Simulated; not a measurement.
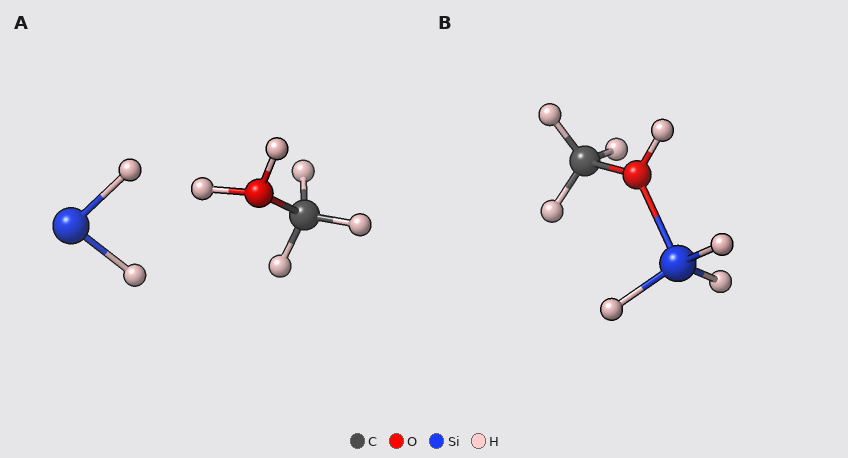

2 stationary structures of one formula. Charge +1, singlet. Geometries: PBE0-D4/def2-TZVP. Electronic energies: PBE-D4/def2-TZVPP, without zero-point energy. No frequency run is at hand to confirm each as a minimum. Each is one conformer, not always the lowest.

### Which is lowest in energy, and by how much?

B is lowest; A lies 61.9 kcal/mol above it.

Give E(B) − E(A) in kcal/mol at these levels too: B3LYP-D4/def2-TZVPP; ωB97M-V/def2-TZVPP; PBE-D4/def2-TZVPP; RHF-CCSD(T) (frozen core)/def2-TZVPP; PBE0-D4/def2-TZVPP; PBE0-D4/def2-TZVP; r2SCAN-D4/def2-TZVPP.

```json
{"level": "B3LYP-D4/def2-TZVPP", "E(B) − E(A) (kcal/mol)": "−65.7"}
{"level": "ωB97M-V/def2-TZVPP", "E(B) − E(A) (kcal/mol)": "−66.7"}
{"level": "PBE-D4/def2-TZVPP", "E(B) − E(A) (kcal/mol)": "−61.9"}
{"level": "RHF-CCSD(T) (frozen core)/def2-TZVPP", "E(B) − E(A) (kcal/mol)": "−68.0"}
{"level": "PBE0-D4/def2-TZVPP", "E(B) − E(A) (kcal/mol)": "−66.8"}
{"level": "PBE0-D4/def2-TZVP", "E(B) − E(A) (kcal/mol)": "−67.6"}
{"level": "r2SCAN-D4/def2-TZVPP", "E(B) − E(A) (kcal/mol)": "−69.7"}
```

Timing: 14 timed runs behind this (inputs of 10 atoms) needed 2.2 to 65 s of wall time each (median 4.7 s), on 2 threads of Arm Neoverse V1. Among them: PBE-D4/def2-TZVPP (2 runs), 2.2 to 2.6 s each; CCSD(T)/def2-TZVPP (2 runs), 60 to 65 s each. Each time covers all that its run computed. The hosts were shared with other jobs. The program was a development build.
